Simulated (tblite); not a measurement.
Geometry relaxation, with input and output: BSi3NH8 (part 1 of 2)

The run: geometry relaxation of BSi3NH8, multiplicity 3, SMILES [SiH3]B[Si]N[SiH3]. Method and program: GFN2-xTB geometry optimisation, gas phase (tblite 0.8.0).

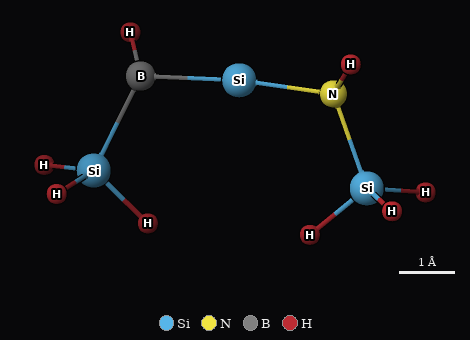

*The starting structure (ball-and-stick view, seen at a tilt).*

**Input**
```
{"job": {"kind": "relax", "xc": "GFN2-xTB", "basis": "xTB"}, "charge": 0, "multiplicity": 3}
Si    -0.737190    -0.053594     1.321802
N     -0.183285     1.140512     2.569063
Si     1.606076     1.531849     2.538353
B     -1.150546    -1.216825    -0.186109
Si     0.389953    -1.966584    -1.127218
H     -0.609302     1.066371     3.487301
H      2.246345     0.773977     1.533172
H      1.788849     2.914380     2.249397
H      2.174727     1.255402     3.787154
H     -2.021441    -0.875865    -0.879738
H      0.781300    -3.189305    -0.489783
H      0.074278    -2.191621    -2.475574
H      1.476698    -1.051183    -1.067350
```

The first line tells a small driver script what to run in tblite; the rest is the geometry in Å.

Hardware: 1 CPU thread, shared host.

Launch command:
```bash
OMP_NUM_THREADS=1 python <driver script> task.json out
```

**Log**
```
step      E/eV     max force
  0    -362.00309    2.373
  1    -362.32696    1.795
  2    -362.62112    1.537
  3    -362.79146    1.594
  4    -362.98591    0.987
  5    -363.06229    0.697
  6    -363.10914    0.484
  7    -363.13301    0.423
  8    -363.15742    0.528
  9    -363.18364    0.492
 10    -363.20871    0.362
 11    -363.22288    0.280
 12    -363.23081    0.247
 13    -363.23646    0.225
 14    -363.24304    0.259
 15    -363.25014    0.292
 16    -363.25575    0.208
 17    -363.26012    0.167
 18    -363.26432    0.235
 19    -363.26939    0.244
 20    -363.27448    0.246
 21    -363.27764    0.141
 22    -363.27893    0.081
 23    -363.27983    0.091
 24    -363.28138    0.125
 25    -363.28389    0.160
 26    -363.28708    0.160
 27    -363.28987    0.134
 28    -363.29194    0.154
 29    -363.29408    0.153
 30    -363.29762    0.223
 31    -363.30285    0.257
 32    -363.30804    0.177
 33    -363.31167    0.139
 34    -363.31422    0.136
 35    -363.31704    0.209
 36    -363.32103    0.241
 37    -363.32517    0.196
 38    -363.32838    0.124
 39    -363.33060    0.096
 40    -363.33230    0.108
 41    -363.33406    0.127
 42    -363.33580    0.112
 43    -363.33759    0.133
 44    -363.33961    0.126
 45    -363.34149    0.114
 46    -363.34259    0.067
 47    -363.34310    0.055
 48    -363.34348    0.055
 49    -363.34401    0.093
 50    -363.34477    0.113
 51    -363.34541    0.078
 52    -363.34570    0.038
 53    -363.34581    0.032
 54    -363.34591    0.030
 55    -363.34609    0.052
 56    -363.34638    0.060
 57    -363.34666    0.043
 58    -363.34682    0.025
 59    -363.34691    0.023
 60    -363.34700    0.036
 61    -363.34718    0.050
 62    -363.34744    0.055
 63    -363.34771    0.039
 64    -363.34787    0.028
 65    -363.34795    0.028
 66    -363.34803    0.028
 67    -363.34818    0.038
 68    -363.34841    0.044
 69    -363.34861    0.032
 70    -363.34871    0.023
 71    -363.34877    0.023
 72    -363.34883    0.022
 73    -363.34898    0.036
 74    -363.34928    0.059
 75    -363.34978    0.079
 76    -363.35035    0.079
 77    -363.35079    0.067
 78    -363.35111    0.050
 79    -363.35141    0.059
 80    -363.35198    0.067
 81    -363.35290    0.111
 82    -363.35410    0.154
 83    -363.35529    0.129
 84    -363.35633    0.105
 85    -363.35594    0.196
 86    -363.35779    0.093
 87    -363.35843    0.070
 88    -363.35982    0.080
 89    -363.36055    0.070
 90    -363.36130    0.064
 91    -363.36192    0.073
 92    -363.36262    0.076
 93    -363.36357    0.078
 94    -363.36533    0.146
 95    -363.36658    0.150
 96    -363.36834    0.139
 97    -363.37042    0.114
 98    -363.37201    0.103
 99    -363.37248    0.095
100    -363.37327    0.069
101    -363.37370    0.051
102    -363.37447    0.048
103    -363.37481    0.044
104    -363.37523    0.050
105    -363.37552    0.044
106    -363.37577    0.032
107    -363.37589    0.031
108    -363.37596    0.023
109    -363.37600    0.021
110    -363.37604    0.016
111    -363.37608    0.014
112    -363.37611    0.013
113    -363.37614    0.010
114    -363.37615    0.008
115    -363.37616    0.007
```

**Trajectory as extended XYZ (Å, eV, eV/Å), 30 frames, from step=0 to step=115**
```
13
Properties=species:S:1:pos:R:3:forces:R:3 step=0 energy=-362.00309
Si   -0.7372   -0.0536    1.3218   -1.6870   0.6750   0.3910
N    -0.1833    1.1405    2.5691    1.7570  -1.1200  -1.1350
Si    1.6061    1.5318    2.5384   -2.1400   0.1940   0.0340
B    -1.1505   -1.2168   -0.1861    1.2770   0.9770   0.5930
Si    0.3900   -1.9666   -1.1272   -1.1490   0.0560   1.1920
H    -0.6093    1.0664    3.4873    0.0980   0.0730  -0.2420
H     2.2463    0.7740    1.5332    0.3780  -0.7320  -0.8670
H     1.7888    2.9144    2.2494   -0.0730   0.8600  -0.2020
H     2.1747    1.2554    3.7872    0.5370  -0.3900   1.3890
H    -2.0214   -0.8759   -0.8797   -0.5930   0.0240   0.3040
H     0.7813   -3.1893   -0.4898    0.5490  -0.8260   0.1570
H     0.0743   -2.1916   -2.4756   -0.0480  -0.4050  -1.5380
H     1.4767   -1.0512   -1.0673    1.0950   0.6130  -0.0760
13
Properties=species:S:1:pos:R:3:forces:R:3 step=4 energy=-362.98591
Si   -0.9974    0.0387    1.3734   -0.6150   0.2260   0.0390
N    -0.0754    0.9738    2.5133    0.2110  -0.0650   0.3100
Si    1.5690    1.5434    2.5473    0.9070  -0.3490  -0.1740
B    -1.0724   -1.0556   -0.1480   -0.1860   0.1170  -0.5000
Si    0.3564   -1.9736   -1.0868    0.6720   0.1360  -0.3590
H    -0.5672    1.0875    3.3925    0.0660   0.1320  -0.0440
H     2.2445    0.7330    1.4900   -0.2290   0.2830   0.3160
H     1.7593    2.9817    2.2347   -0.2710  -0.2940   0.1210
H     2.1901    1.2273    3.8735   -0.3460   0.1430  -0.4140
H    -2.0629   -0.8923   -0.7926   -0.0370  -0.1500   0.3370
H     0.8420   -3.2655   -0.4889   -0.0840   0.3090  -0.2550
H     0.0908   -2.2302   -2.5663    0.1800   0.0080   0.7130
H     1.5596   -1.0305   -1.0815   -0.2670  -0.4960  -0.0900
13
Properties=species:S:1:pos:R:3:forces:R:3 step=8 energy=-363.15742
Si   -1.0971    0.0917    1.3841    0.2410   0.0780  -0.1360
N    -0.0322    0.9173    2.5187   -0.1340  -0.1290  -0.0600
Si    1.6116    1.5129    2.5346   -0.3270  -0.0640  -0.1030
B    -1.0607   -0.9959   -0.1751   -0.0150   0.1800   0.1010
Si    0.3979   -1.9488   -1.0936   -0.3460   0.1670   0.3630
H    -0.5403    1.1134    3.3718    0.1230   0.1110   0.0700
H     2.2392    0.7386    1.4904    0.2160  -0.1470  -0.2470
H     1.7179    2.9541    2.2480   -0.1320  -0.0910   0.0320
H     2.1596    1.2358    3.8557    0.0270  -0.0210   0.1390
H    -2.0934   -0.9207   -0.7452   -0.1120  -0.1770   0.0020
H     0.8455   -3.2419   -0.5212   -0.0130   0.0700  -0.0270
H     0.1174   -2.2408   -2.5084    0.0250  -0.0520  -0.0550
H     1.5710   -1.0780   -1.0994    0.4480   0.0750  -0.0790
13
Properties=species:S:1:pos:R:3:forces:R:3 step=12 energy=-363.23081
Si   -1.1156    0.1460    1.3640   -0.0600   0.0900  -0.0040
N    -0.0314    0.8648    2.5250    0.0330   0.0890   0.0630
Si    1.6006    1.4649    2.5058    0.1260  -0.0600   0.0040
B    -1.0723   -0.9293   -0.1839   -0.0910  -0.0560  -0.0350
Si    0.3916   -1.8886   -1.0494    0.1940   0.0350  -0.1490
H    -0.5005    1.1516    3.3731   -0.0770  -0.0390   0.0390
H     2.2740    0.7216    1.4518    0.0350  -0.0320  -0.0300
H     1.6585    2.9122    2.2626   -0.0910   0.0030  -0.0840
H     2.1359    1.2399    3.8523    0.0110  -0.0880  -0.0320
H    -2.1323   -0.9774   -0.7112   -0.0120  -0.0840   0.0140
H     0.8390   -3.2048   -0.5437   -0.0540   0.0170   0.2230
H     0.1401   -2.2520   -2.4600   -0.0760   0.0960  -0.0490
H     1.6489   -1.1115   -1.1259    0.0630   0.0280   0.0410
13
Properties=species:S:1:pos:R:3:forces:R:3 step=16 energy=-363.25575
Si   -1.1222    0.1834    1.3503   -0.0080  -0.0160  -0.0490
N    -0.0326    0.8692    2.5356    0.0100  -0.0140  -0.1060
Si    1.6162    1.4387    2.4938   -0.1300   0.0590  -0.0010
B    -1.0868   -0.9216   -0.1895    0.2080   0.0020   0.0140
Si    0.4202   -1.8585   -1.0572   -0.1120  -0.0210   0.0890
H    -0.5044    1.1537    3.3855    0.0310  -0.0510  -0.0480
H     2.2971    0.7060    1.4300   -0.0460   0.0090   0.0670
H     1.6167    2.8930    2.2444    0.0190  -0.1020  -0.0590
H     2.1360    1.2157    3.8458    0.0650  -0.0750  -0.0490
H    -2.1511   -1.0219   -0.7004    0.0320  -0.0520   0.0370
H     0.8201   -3.1803   -0.4919   -0.0580   0.1770   0.0590
H     0.1284   -2.2294   -2.4616    0.0360   0.0860   0.0250
H     1.6990   -1.1103   -1.1244   -0.0460  -0.0010   0.0220
13
Properties=species:S:1:pos:R:3:forces:R:3 step=20 energy=-363.27448
Si   -1.1301    0.2058    1.3288   -0.0210   0.0020   0.0170
N    -0.0392    0.8706    2.5198   -0.0840  -0.0470  -0.0020
Si    1.6069    1.4266    2.4869    0.0480  -0.0660  -0.0090
B    -1.0660   -0.9144   -0.1914   -0.2300   0.0870  -0.0010
Si    0.4255   -1.8357   -1.0503    0.0700   0.1040  -0.0280
H    -0.5022    1.1375    3.3798   -0.0020  -0.0520  -0.0500
H     2.2996    0.6966    1.4330   -0.0310  -0.0370  -0.0070
H     1.5929    2.8646    2.2116    0.0540   0.0970  -0.0260
H     2.1531    1.1770    3.8248    0.0080  -0.0120  -0.0490
H    -2.1431   -1.0672   -0.6789    0.1490  -0.0110   0.0680
H     0.7926   -3.1257   -0.4305    0.0230  -0.0760   0.0350
H     0.1287   -2.1887   -2.4578    0.0710   0.0040   0.0420
H     1.7177   -1.1093   -1.1153   -0.0560   0.0060   0.0120
13
Properties=species:S:1:pos:R:3:forces:R:3 step=24 energy=-363.28138
Si   -1.1537    0.2284    1.3245   -0.0250  -0.0070  -0.0020
N    -0.0415    0.8534    2.5119    0.0300   0.0250   0.0000
Si    1.6056    1.4121    2.4755   -0.0110   0.0270  -0.0530
B    -1.0750   -0.8873   -0.1932    0.0980  -0.0280   0.0160
Si    0.4339   -1.8076   -1.0397   -0.0440  -0.0400   0.0870
H    -0.4989    1.1271    3.3701   -0.0350  -0.0310   0.0470
H     2.2992    0.6809    1.4244   -0.0290  -0.0370  -0.0300
H     1.5851    2.8570    2.1971    0.0620  -0.0310   0.0020
H     2.1577    1.1588    3.8089    0.0020  -0.0010  -0.0260
H    -2.1378   -1.0973   -0.6577   -0.1080  -0.0100  -0.0600
H     0.7843   -3.1063   -0.4055   -0.0120   0.0530  -0.0170
H     0.1462   -2.1737   -2.4436    0.0450  -0.0010   0.0060
H     1.7314   -1.1080   -1.1124    0.0270   0.0820   0.0320
13
Properties=species:S:1:pos:R:3:forces:R:3 step=28 energy=-363.29194
Si   -1.1746    0.2408    1.3241   -0.0520  -0.0050  -0.0430
N    -0.0516    0.8604    2.5058   -0.0650   0.0030  -0.0350
Si    1.6003    1.4051    2.4418   -0.0090  -0.0680   0.0180
B    -1.0886   -0.8780   -0.1902   -0.0360  -0.0510  -0.0140
Si    0.4414   -1.7774   -1.0060    0.0340  -0.0050  -0.0260
H    -0.5205    1.0782    3.3754    0.1450   0.0370   0.0370
H     2.2757    0.6377    1.4014   -0.0680   0.0180  -0.0440
H     1.6292    2.8501    2.1711    0.0060  -0.0430  -0.0290
H     2.1711    1.1317    3.7613    0.0000   0.0110   0.0330
H    -2.1449   -1.1317   -0.6611   -0.0140   0.0630   0.0220
H     0.7693   -3.0741   -0.3647    0.0510   0.0220   0.0080
H     0.1984   -2.1468   -2.4162    0.0020  -0.0200  -0.0220
H     1.7312   -1.0586   -1.0822    0.0050   0.0380   0.0950
13
Properties=species:S:1:pos:R:3:forces:R:3 step=32 energy=-363.30804
Si   -1.2297    0.2589    1.3074    0.0960   0.0450   0.1130
N    -0.0841    0.8698    2.4822    0.0800   0.0090   0.0360
Si    1.5859    1.3685    2.4002   -0.0320   0.0050   0.0060
B    -1.1138   -0.8849   -0.1900   -0.1260   0.0610   0.0240
Si    0.4614   -1.7381   -0.9684    0.0140   0.1220  -0.1270
H    -0.4856    1.0305    3.3983    0.0060   0.0070  -0.1210
H     2.2132    0.5848    1.3459   -0.0180  -0.0190  -0.0630
H     1.6892    2.8134    2.1242   -0.0700  -0.1040  -0.0180
H     2.1858    1.0999    3.7122   -0.0650  -0.0220  -0.0280
H    -2.1706   -1.1515   -0.6588    0.0750   0.0290  -0.0060
H     0.7757   -3.0195   -0.3078    0.1300  -0.0860   0.0480
H     0.2723   -2.1208   -2.3884    0.0290   0.0150   0.0530
H     1.7368   -0.9736   -0.9966   -0.1170  -0.0630   0.0810
13
Properties=species:S:1:pos:R:3:forces:R:3 step=36 energy=-363.32103
Si   -1.2648    0.2876    1.3134    0.0010  -0.0570  -0.0560
N    -0.0890    0.8644    2.4658   -0.0090  -0.0260   0.0340
Si    1.5794    1.3315    2.3571    0.1210  -0.0590  -0.0550
B    -1.1452   -0.8601   -0.1835    0.1140  -0.0130   0.0040
Si    0.4674   -1.6867   -0.9381   -0.0800  -0.1530   0.1680
H    -0.4630    0.9969    3.3937   -0.0620   0.0470   0.0270
H     2.1615    0.5350    1.2868    0.0170  -0.0130  -0.0350
H     1.7140    2.7643    2.0815   -0.0700   0.0690  -0.0620
H     2.1807    1.0654    3.6638   -0.0080  -0.0650   0.0370
H    -2.1835   -1.1718   -0.6526   -0.0310   0.0560  -0.0190
H     0.8050   -2.9742   -0.2609    0.0270   0.1350  -0.0400
H     0.3452   -2.0962   -2.3509   -0.0190   0.0310  -0.0480
H     1.7286   -0.9187   -0.9157    0.0000   0.0480   0.0460
13
Properties=species:S:1:pos:R:3:forces:R:3 step=40 energy=-363.33230
Si   -1.2703    0.2919    1.3147    0.0000  -0.0080   0.0040
N    -0.0889    0.8664    2.4617   -0.0120  -0.0750   0.0010
Si    1.5906    1.2999    2.3260   -0.0770   0.0260   0.0090
B    -1.1531   -0.8600   -0.1765   -0.0480  -0.0280  -0.0310
Si    0.4630   -1.6786   -0.9093    0.0620   0.0640  -0.0300
H    -0.4581    0.9884    3.3937   -0.0070   0.0650   0.0000
H     2.1282    0.5015    1.2359    0.0610  -0.0230   0.0010
H     1.7113    2.7351    2.0351   -0.0170   0.0010  -0.0210
H     2.1741    1.0260    3.6412    0.0360  -0.0410  -0.0390
H    -2.1916   -1.1587   -0.6599    0.0100   0.0630   0.0090
H     0.8445   -2.9316   -0.2254    0.0290  -0.1000   0.0280
H     0.3815   -2.0693   -2.3380   -0.0030   0.0360   0.0910
H     1.7053   -0.8735   -0.8387   -0.0340   0.0210  -0.0230
13
Properties=species:S:1:pos:R:3:forces:R:3 step=44 energy=-363.33961
Si   -1.2830    0.2945    1.3138   -0.0100  -0.0050   0.0350
N    -0.0901    0.8351    2.4645   -0.0020   0.0030  -0.0070
Si    1.5841    1.2787    2.3008    0.0200  -0.0330  -0.0080
B    -1.1633   -0.8553   -0.1784    0.0090  -0.0010   0.0640
Si    0.4715   -1.6627   -0.8797   -0.0200  -0.0730   0.0770
H    -0.4583    1.0079    3.3897    0.0030   0.0240  -0.0350
H     2.1284    0.4755    1.2079   -0.0190   0.0670   0.1060
H     1.6972    2.7178    2.0021   -0.0160  -0.0850   0.0100
H     2.1776    0.9896    3.6125    0.0220   0.0130  -0.0950
H    -2.2025   -1.1369   -0.6609   -0.0230   0.0050  -0.0690
H     0.8758   -2.9238   -0.2064   -0.0180   0.0260  -0.0020
H     0.4069   -2.0447   -2.3019   -0.0100  -0.0130  -0.0690
H     1.6921   -0.8382   -0.8035    0.0640   0.0720  -0.0070
13
Properties=species:S:1:pos:R:3:forces:R:3 step=48 energy=-363.34348
Si   -1.2885    0.2890    1.3183   -0.0330  -0.0090   0.0290
N    -0.0920    0.8261    2.4649   -0.0120   0.0120  -0.0050
Si    1.5798    1.2695    2.2933   -0.0050  -0.0060   0.0080
B    -1.1675   -0.8627   -0.1711   -0.0160  -0.0130   0.0080
Si    0.4763   -1.6655   -0.8637   -0.0090   0.0420  -0.0310
H    -0.4601    1.0209    3.3851   -0.0070   0.0180  -0.0040
H     2.1280    0.4720    1.2099    0.0210  -0.0310  -0.0290
H     1.6910    2.7022    1.9871   -0.0140   0.0030   0.0110
H     2.1880    0.9739    3.5897    0.0480   0.0100   0.0250
H    -2.2059   -1.1196   -0.6751    0.0400  -0.0030  -0.0360
H     0.8885   -2.9227   -0.1944    0.0050   0.0080   0.0020
H     0.4128   -2.0335   -2.2958    0.0060  -0.0080   0.0310
H     1.6863   -0.8120   -0.7877   -0.0230  -0.0230  -0.0080
13
Properties=species:S:1:pos:R:3:forces:R:3 step=52 energy=-363.34570
Si   -1.3038    0.2816    1.3303    0.0070  -0.0330   0.0090
N    -0.0960    0.8229    2.4648    0.0030   0.0030   0.0020
Si    1.5799    1.2564    2.2900    0.0000  -0.0010  -0.0090
B    -1.1741   -0.8677   -0.1615    0.0240   0.0190  -0.0230
Si    0.4750   -1.6585   -0.8553   -0.0140   0.0030  -0.0210
H    -0.4631    1.0399    3.3807    0.0040   0.0090  -0.0020
H     2.1355    0.4626    1.2046   -0.0180  -0.0120   0.0100
H     1.6770    2.6907    1.9832    0.0020  -0.0020   0.0100
H     2.2087    0.9693    3.5813   -0.0020   0.0060  -0.0070
H    -2.1979   -1.1103   -0.6984   -0.0080  -0.0030  -0.0010
H     0.8975   -2.9143   -0.1910    0.0020   0.0000   0.0180
H     0.4173   -2.0320   -2.2858   -0.0090   0.0010   0.0200
H     1.6804   -0.8031   -0.7825    0.0080   0.0090  -0.0050
```

Cost: the GFN2-xTB geometry optimisation behind this (13 atoms in its input) took 4 s of wall time on one thread of Arm Neoverse V1. The machine was shared with other jobs, which can slow a run.
